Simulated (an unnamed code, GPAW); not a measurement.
# Ballistic transport through a Rh chain with one Zn atom in line, from relaxation to T(E), part 2 of 4

Wanted: T(E) of a Rh chain with one Zn atom in line at a relaxed geometry in two programs, beside the unrelaxed structure.

GPAW 26.7.0 and the unnamed code; unnamed-code plane waves; relaxation of the junction with the lead ends held (the session's first sound run).

So far. Step 2 (Relaxation): The relaxation lowered the energy of the cell by 0.334 eV.

### Step 3. Plane-wave reference (PBE)

A plane-wave run comes first: its basis does not favour the atoms, so it serves as the reference for the orbital bases.

This step: unnamed-code plane waves; Landauer transmission by layers, zero bias (unnamed code).

The input, input.yaml:

```yaml
crystal:
  lattice:
    - [9.0, 0.0, 0.0]
    - [0.0, 9.0, 0.0]
    - [0.0, 0.0, 39.2866]
  atoms:
    - { symbol: Rh, position: [0.5, 0.5, 0.0292720673] }
    - { symbol: Rh, position: [0.5, 0.5, 0.087816202] }
    - { symbol: Rh, position: [0.5, 0.5, 0.1463603366] }
    - { symbol: Rh, position: [0.5, 0.5, 0.2049044712] }
    - { symbol: Rh, position: [0.5, 0.5, 0.2634486059] }
    - { symbol: Rh, position: [0.5, 0.5, 0.3219927405] }
    - { symbol: Rh, position: [0.5065828487, 0.5127963168, 0.378476453] }
    - { symbol: Rh, position: [0.4591129432, 0.4661766902, 0.4340713753] }
    - { symbol: Zn, position: [0.5001972562, 0.5092041959, 0.5006002983] }
    - { symbol: Rh, position: [0.5305307051, 0.451250054, 0.5664135274] }
    - { symbol: Rh, position: [0.4945816565, 0.5164221419, 0.621542513] }
    - { symbol: Rh, position: [0.5, 0.5, 0.6780072595] }
    - { symbol: Rh, position: [0.5, 0.5, 0.7365513941] }
    - { symbol: Rh, position: [0.5, 0.5, 0.7950955288] }
    - { symbol: Rh, position: [0.5, 0.5, 0.8536396634] }
    - { symbol: Rh, position: [0.5, 0.5, 0.912183798] }
    - { symbol: Rh, position: [0.5, 0.5, 0.9707279327] }
kpoints:
  mp_grid: { grid: [1, 1, 2] }
hamiltonian:
  xc: pbe
scf:
  occupations: { method: fermi_dirac, width: 0.1 }
output:
  transmission:
    leads: [[0, 1]]
    e_range: [-2, 2]
    de: 0.025
    kmesh: [1, 1]
    reduced_basis: true
  write_potential: true
  write_density: true
  volumetric_format: npy
  elf: true
```

Run with:

```sh
$ dft run input.yaml --threads 4 --pin off --max-ram 8192MiB --backend cpu --events-out ev --progress --plain --runs-dir out
```

Numbers of over 12 decimals in the logs are rounded to 6 here.

What it wrote:

```text
[...]
Crystal: 17 atoms, lattice volume = 3182.215 Å³
Basis set: ecut = 420 eV, 62119 PW (Γ)
Bands: 171, of which v1, the nominal top of the filled ones, is band 142 counted from 1 (141 counted from 0)
Symmetry: 1 space group operations
[...]
k-points: 2
[...]
SCF iter   1: F=—  HF=-105714.952590 eV  |F-HF|=—  |Δ(HF+E_count)|=         —  Δρ=3.50e-2  dr2=2.89e2  ethr=1.77e-3  ⟨swp⟩=6.0  Hψ=1263  notcnv=0  defer=4
[...]
SCF iter  15: F=-105712.714151 eV  HF=-105712.714151 eV  |F-HF|=3.04e-9  |Δ(HF+E_count)|=   8.87e-8  Δρ=6.37e-7  dr2=2.39e-8  ethr=3.52e-11  ⟨swp⟩=14.5  Hψ=917  notcnv=0
SCF 1 converged in 15 iterations: F = -105712.714151 eV  dr2 = 2.39e-8
[...]
transmission: 49 of 294 steps passed
transmission: 98 of 294 steps passed
[...]
transmission: 294 of 294 steps passed
WARN: The output density's exchange-correlation potential varies sharply where the density is thin. Do not read a vacuum level from v_tot or v_xc, or from such a field of the output density. On a cell that repeats whose density bears no net charge and no dipole along the vacuum's axis use v_es (v_loc + v_h of the components); under efield.dipole_correction with no amplitude use v_es + v_field, which holds any externa [...]
SCF converged after 15 iterations
Free energy (F): -105712.714151 eV
[...]
Internal energy: -105711.140508 eV  (E = F + TS)
E sigma→0 (E₀):  -105711.927329 eV
Entropy (-TS):   -1.573644 eV (-92.567 meV/atom)
Fermi energy:    -3.192373 eV
[...]
--- Band table (eV) ---
  k-point 0: bands = [... 138 lower, -3.3348, -3.3185, -3.3174, -3.2914, -3.2826, -3.1823, -3.0360, -3.0262, ... 25 higher]
  k-point 1: bands = [... 138 lower, -3.3224, -3.3195, -3.2944, -3.2932, -3.2454, -3.1697, -3.1507, -3.0330, ... 25 higher]
--- Transmission ---
  basis      : 717 plane waves across, 49 finite elements along
  points     : 1, standing for a mesh of 1 x 1
  filling    : by the input's occupations and mesh, since the crystals that have channels conduct as metals do. If one of these is a semiconductor, that mesh has misplaced its level
  energies   : 161 from -2.000000 to 2.000000 eV about the Fermi level, 0.025000 eV apart; the leads are filled to 0.000000 eV, and channels, transmission and decay are at 0.000000 eV
  crystal 0  : Rh1, at the sites [0, 1], period 2.3000 Å, over 27.60 Å; its Hamiltonian steps by up to 6.9 meV
    offset         : up to 0.0000 Å between an atom of the period and one for which it stands
    filled         : 66.6 meV over the level at which it is neutral
    channels       : 4.000000e0 a spin
    conductance    : 3.8947e14 S/m² at 300 K; may be off by some 0.0 % by where its bands' edges are placed, 14.3 % from the distance to neutral
  junction   : crystal 0 to crystal 0, 0.70 to 37.68 Å
    transmission   : 9.787384e-1 a spin
    error estimate : 1.576791e-4 a spin from the reduction of the transverse basis, at the most 2.176992e-3 at -0.225000 eV
    conductance    : 9.4670e13 S/m² at 300 K (9.4645e13 on every other energy)
    error estimate : 0.0 % from the energy spacing and 0.0 % from band edges of the leads and from resonances (wavevectors taken as independent; lower de), 0.0 % from the reduction of the transverse basis, 0.6 % from the steps of its leads' Hamiltonians or their offsets (lay more layers), 6.2 % from the distance to neutral
    resistance     : 7.9954e-3 Ω µm² beyond half of each lead's own
```

Wall time 1.9 min (4 threads of Arm Neoverse V2, shared host); peak memory 4.9 GiB.

Numbers from this step:

* free energy: -105712.7142 eV
* lead level: 0 eV from the Fermi level
* transmission at the Fermi level (one spin): 0.9787
* open channels of the lead at the Fermi level (one spin): 4
* step of the potential along the lead: 6.9 meV
* offset of the lead: 0 Å
* filling of the lead less its bulk value, in size: 66.6 meV
* conductance: 0.9897 G₀

One spin. Table of transmission, zone mean by energy, zero at the Fermi level:

```tsv
energy (eV)	transmission, zone mean
-2.000	0.706
-1.800	0.677
-1.600	0.594
-1.400	0.343
-1.250	0.648
-1.200	0.528
-1.000	0.522
-0.900	1.02
-0.800	0.670
-0.600	0.627
-0.400	0.825
-0.275	1.31
-0.200	1.19
0.000	0.979
0.200	0.986
0.400	1.01
0.600	1.03
0.800	1.05
1.000	0.994
1.200	0.957
1.400	0.966
1.600	0.957
1.800	0.945
2.000	0.935
```

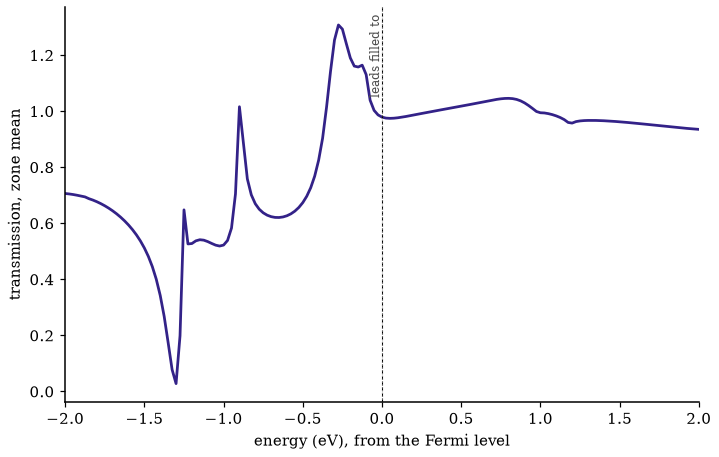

Transmission, zone mean against energy.

One spin. Table of open channels, zone mean by energy, zero at the Fermi level:

```tsv
energy (eV)	open channels, zone mean
-2.000	3
-1.800	3
-1.600	3
-1.400	3
-1.200	5
-1.000	5
-0.800	6
-0.600	6
-0.400	6
-0.200	6
0.000	4
0.200	4
0.400	4
0.600	4
0.800	4
1.000	3
1.200	1
1.400	1
1.600	1
1.800	1
2.000	1
```

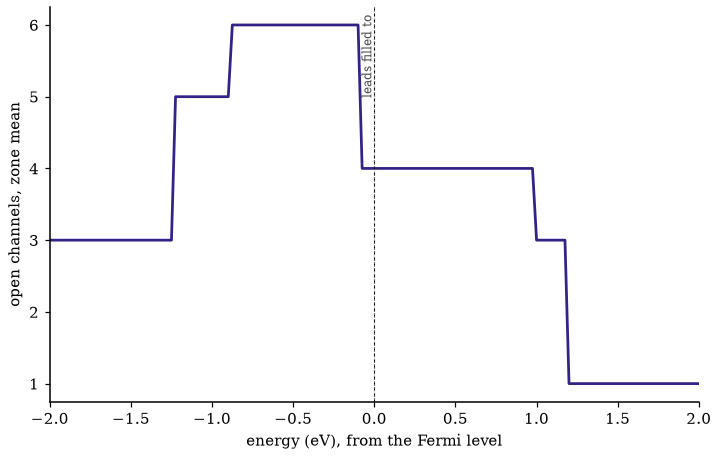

Open channels, zone mean against energy.

Crystal 0, spin -, k parallel (0, 0); distinct values, listed up to 1.5 1/Å. The Im kz of the slowest decaying states by energy, zero at the Fermi level:

```tsv
energy (eV)	decay 1 (Å⁻¹)	decay 2 (Å⁻¹)	decay 3 (Å⁻¹)	decay 4 (Å⁻¹)
-2.0000	0.594	0.687	0.688	1.31
-1.7500	0.523	0.573	0.574	1.29
-1.5000	0.416	0.417	0.440	1.26
-1.2500	0.0505	0.0568	0.338	1.23
-1.0000	0.185	1.21	1.21	1.25
-0.7500	1.18	1.22	1.33	1.47
-0.5000	1.15	1.20	1.31	1.44
-0.2500	1.13	1.17	1.28	1.42
0.0000	0.220	0.22	1.10	1.14
0.2500	0.419	0.419	1.07	1.07
0.5000	0.535	1.04	1.08	1.20
0.7500	0.619	1.01	1.01	1.05
1.0000	0.0443	0.684	0.684	0.979
1.2500	0.0615	0.0621	0.200	0.738
1.5000	0.131	0.131	0.277	0.783
1.7500	0.163	0.163	0.334	0.822
2.0000	0.180	0.180	0.380	0.855
```

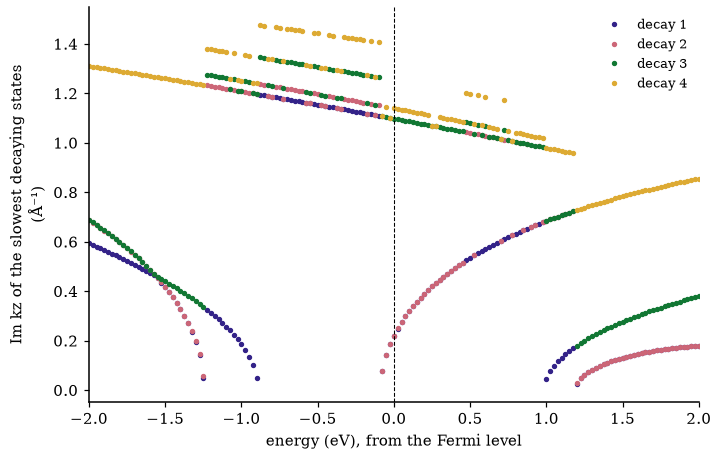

Im kz of the slowest decaying states against energy.

Crystal 0, spin -, k parallel (0, 0). Table of Re kz of states that move upwards by energy, zero at the Fermi level:

```tsv
energy (eV)	channel 1 (Å⁻¹)	channel 2 (Å⁻¹)	channel 3 (Å⁻¹)	channel 4 (Å⁻¹)	channel 5 (Å⁻¹)	channel 6 (Å⁻¹)
-2.000	-0.721	-0.721	0.678	-	-	-
-1.500	-0.619	-0.619	0.740	-	-	-
-1.000	-0.524	-0.523	0.434	0.435	0.807	-
-0.500	-0.431	-0.431	0.352	0.830	0.831	0.881
0.000	-0.337	-0.337	0.525	0.970	-	-
0.500	-0.238	-0.238	0.647	1.09	-	-
1.000	-0.114	-0.114	0.740	-	-	-
1.500	0.816	-	-	-	-	-
2.000	0.880	-	-	-	-	-
```

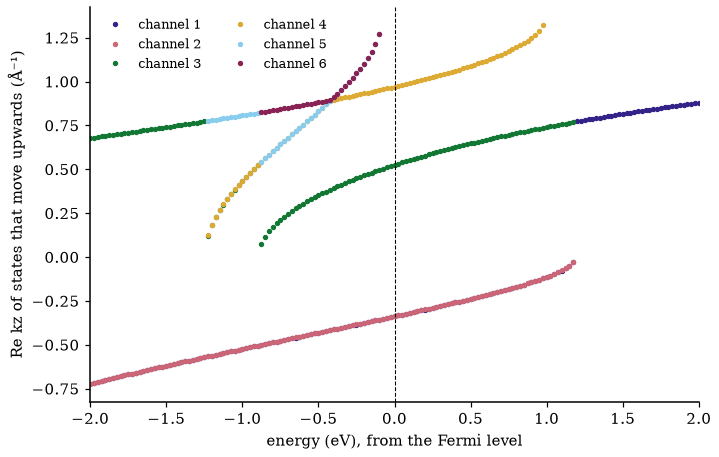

Re kz of states that move upwards against energy.

The electrostatic potential energy of an electron (with the applied field's), less the Fermi level, planar mean oscillates, so the rows of the table below give means over windows of 2.33 Å about each position, cut where the curve ends. Its first 14 maxima inside the range that stand out by 2 % of the span (Å: eV): 2.3: 4.89, 4.7: 4.88, 6.8: 4.87, 9.2: 4.86, 11.5: 4.83, 13.8: 4.74, 16.0: 4.55, 18.3: 4.49, 21.0: 4.47, 23.3: 4.52, 25.5: 4.73, 27.8: 4.82, 30.1: 4.86, 32.4: 4.87. Its first 14 minima: 1.2: 2.92, 3.5: 2.93, 5.8: 2.93, 8.0: 2.92, 10.3: 2.89, 12.7: 2.84, 14.8: 2.78, 17.0: 2.55, 19.6: 3.16, 22.3: 2.54, 24.4: 2.77, 26.6: 2.84, 29.0: 2.89, 31.3: 2.92.

Electrostatic potential energy of an electron (with the applied field's), less the Fermi level, planar mean against z; means over each step:

```tsv
z (Å)	electrostatic potential energy of an electron (with the applied field's), less the Fermi level, planar mean (eV)
1.17	3.95
3.50	3.95
5.83	3.95
8.16	3.94
10.48	3.91
12.82	3.86
15.14	3.74
17.48	3.58
19.80	3.79
22.13	3.57
24.46	3.77
26.80	3.86
29.12	3.92
31.45	3.94
33.79	3.94
36.12	3.95
38.45	3.73
```

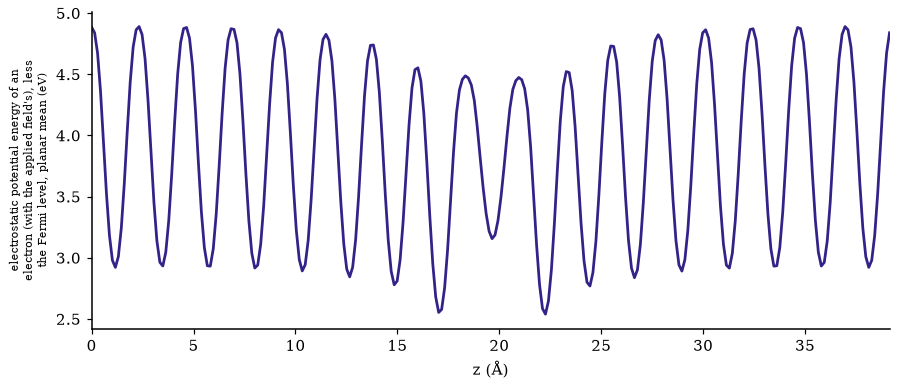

Electrostatic potential energy of an electron (with the applied field's), less the Fermi level, planar mean against z.

The valence density, planar mean oscillates, so the rows of the table below give means over windows of 2.33 Å about each position, cut where the curve ends. Its first 14 maxima inside the range that stand out by 2 % of the span (Å: e/Å³): 1.2: 0.202, 3.5: 0.201, 5.8: 0.199, 8.0: 0.200, 10.3: 0.202, 12.7: 0.203, 14.8: 0.203, 17.0: 0.199, 19.6: 0.196, 22.3: 0.200, 24.4: 0.203, 26.6: 0.203, 29.0: 0.202, 31.3: 0.200. Its first 14 minima: 2.3: 0.0219, 4.7: 0.0222, 6.8: 0.0222, 9.2: 0.0219, 11.5: 0.0218, 13.8: 0.0254, 16.0: 0.0257, 18.5: 0.0115, 20.8: 0.0119, 23.3: 0.0263, 25.5: 0.0254, 27.8: 0.0218, 30.1: 0.0219, 32.4: 0.0222.

Valence density, planar mean against z; means over each step:

```tsv
z (Å)	valence density, planar mean (e/Å³)
1.17	0.0904
3.50	0.0904
5.83	0.0903
8.16	0.0904
10.48	0.0905
12.82	0.0911
15.14	0.0924
17.48	0.0866
19.80	0.0621
22.13	0.0895
24.46	0.0917
26.80	0.0906
29.12	0.0905
31.45	0.0905
33.79	0.0904
36.12	0.0905
38.45	0.107
```

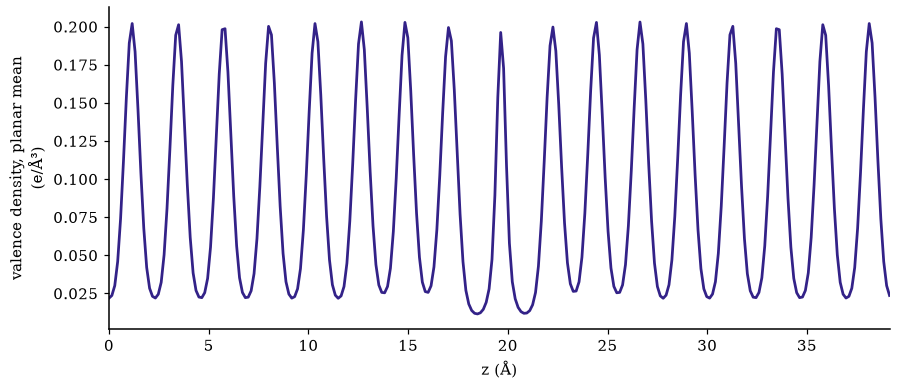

Valence density, planar mean, plotted against z.

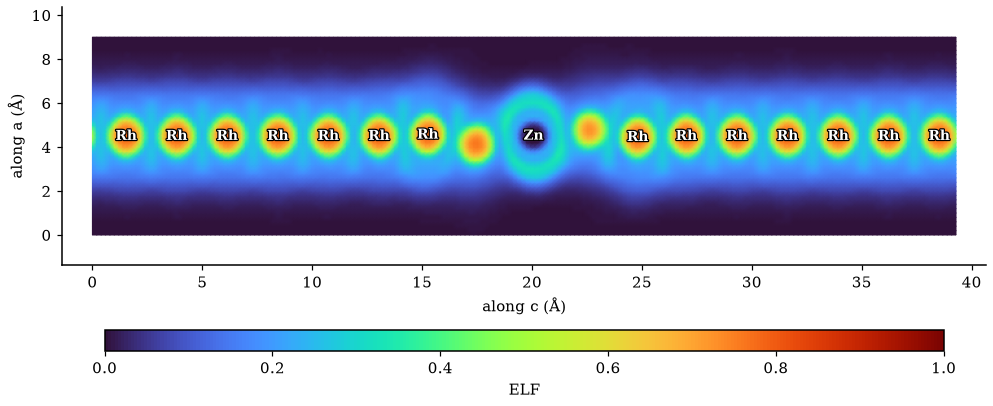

ELF in the ca plane at fractional y = 0.500, with atoms of Rh and Zn within 0.2 Å of it. It is the smooth field of the valence electrons, not physical close to the nuclei.

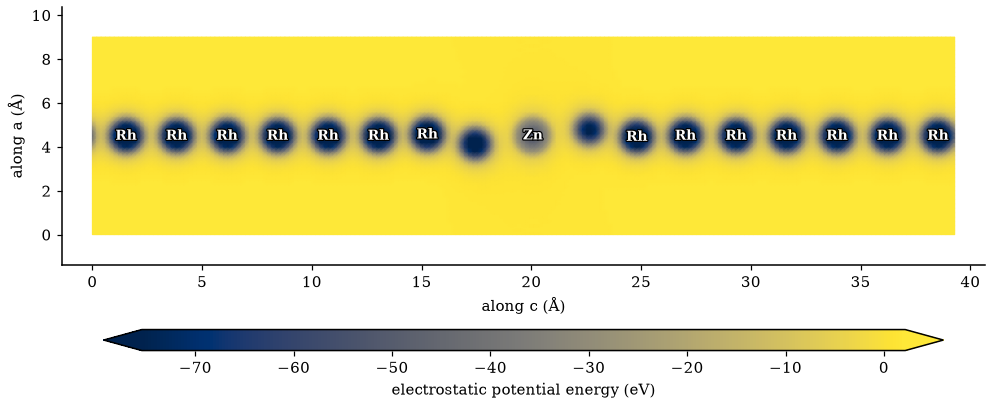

Electrostatic potential energy in the ca plane at fractional y = 0.500, with atoms of Rh and Zn within 0.2 Å of it. With pseudopotentials it is smooth inside the atoms' cores, unlike the true potential.

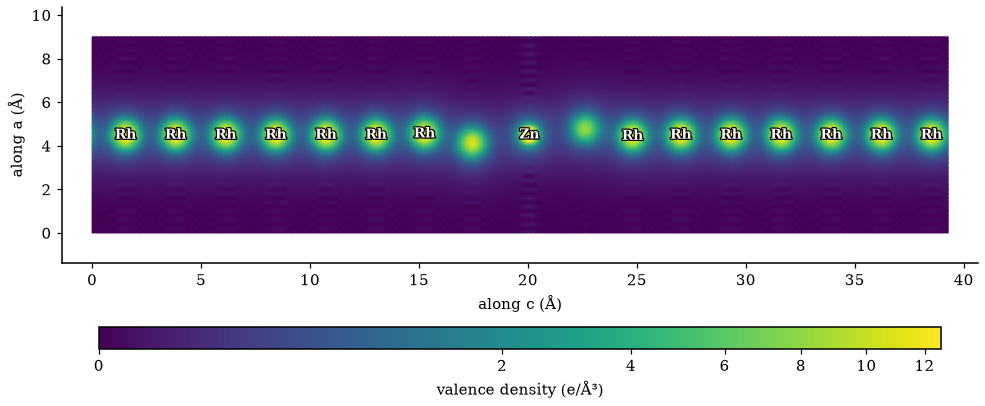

Valence density in the ca plane at fractional y = 0.500, with atoms of Rh and Zn within 0.2 Å of it. It is the smooth field of the valence electrons, not physical close to the nuclei. The colour scale is stretched toward low values.

The largest of the program's own error estimates on the conductance is 6.2 %. T at the Fermi level is 0.979 of 4 open channels a spin.

(Continued in part 3 of 4.)

[Logs are printed without paths, hosts, clocks, repeated set-up lines and the standing remarks that a program may print on its own settings, such as how far it seeks lower states.]

[Hosts, paths, dates, database ids (printed as entryN), source tags and the programs' standing remarks are cut or masked in the printed files.]
